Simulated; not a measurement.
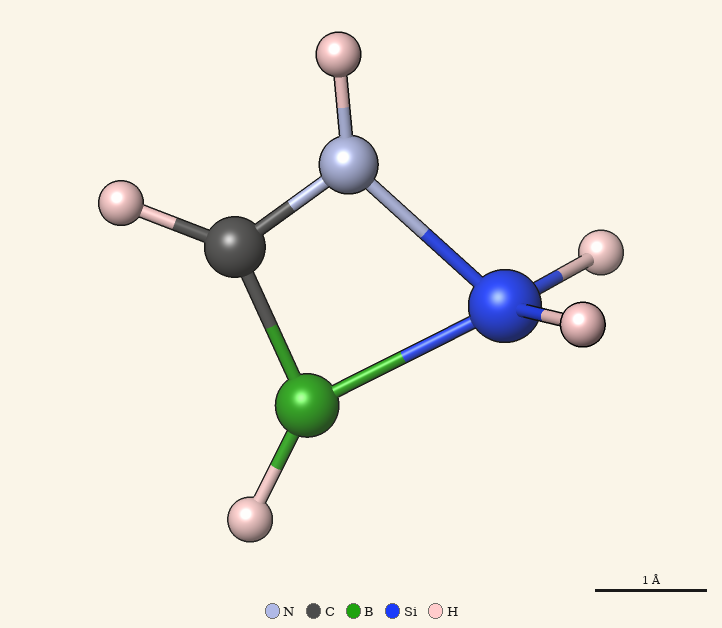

The picture comes from a calculation with the program.

Rendered structure (ball-and-stick style). Every bond is drawn as one stick, whatever its order.

The species has charge +1 and is a spin singlet.

Description:

The species is CH5BNSi(+). The point group is Cs. Coordination, clear cases only: 1 N trigonal planar; 1 C trigonal planar.

Run time: the run behind this (9 atoms in its input) took 16 s of wall time on 2 threads of Arm Neoverse V1. The host was shared with other jobs. The program was a development build.
